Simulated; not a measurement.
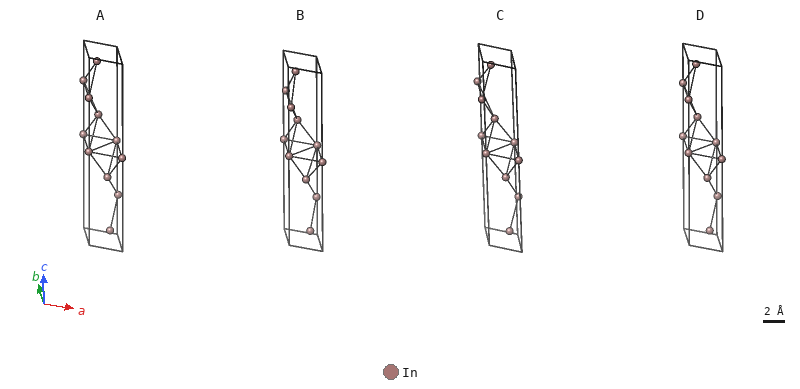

4 geometries from one relaxation of crystalline In (a generated structure, set up in P1) (coarse preliminary run), in shuffled order. Style: ball-and-stick. Shown: the cell of the calculation, from a free direction.

All numbers below come from an electronic-structure code, DFT PBE, scalar-relativistic, plane waves, PAW. Set-up: plane-wave cutoff 420 eV; k-point mesh 6 × 6 × 1; occupations gaussian; smearing width 0.2 eV; no spin polarisation; cell and atoms relaxed; force threshold 0.025 eV/Å; at most 60 steps.

Put them in the order of the run, from the start to the converged end.

B, D, A, C. They are steps 0, 3, 5, 19, at +37.6 meV per atom, +11.1 meV per atom, +6.2 meV per atom relative to the last. The largest move relative to the cell is that of an In atom, 0.61 Å in a general direction near [−2 1 0]. The volume changes by −0.6 %, with a 3.395 → 3.316 Å (−2.3 %), b 3.347 → 3.320 Å (−0.8 %), c 19.455 → 19.655 Å (+1.0 %), α 90.2° → 85.3°, β 90.3° → 94.8°, γ 119.2° → 117.0°. Near-neighbour distances that change, for instance: In–In 3.006 → 3.937 Å, In–In 3.792 → 3.370 Å, In–In 3.755 → 3.411 Å, In–In 3.597 → 3.937 Å. The space group stays P1 (No. 1). The energy falls by 37.6 meV per atom in 14 accepted moves (19 points after the start). Largest force component: 0.73 eV/Å at the start, 0.016 eV/Å at the end. The pressure goes from 0.42 to 0.00 GPa. The line search rejected the trial steps at points 6, 8, 12, 15 of the run. At 1 point the geometry stayed and the basis and grid were re-selected for the new cell (energy shift of less than 0.05 meV per atom at most each time). Cost: 79 s on 4 threads of Arm Neoverse V2 (shared host), peak memory 0.62 GiB.
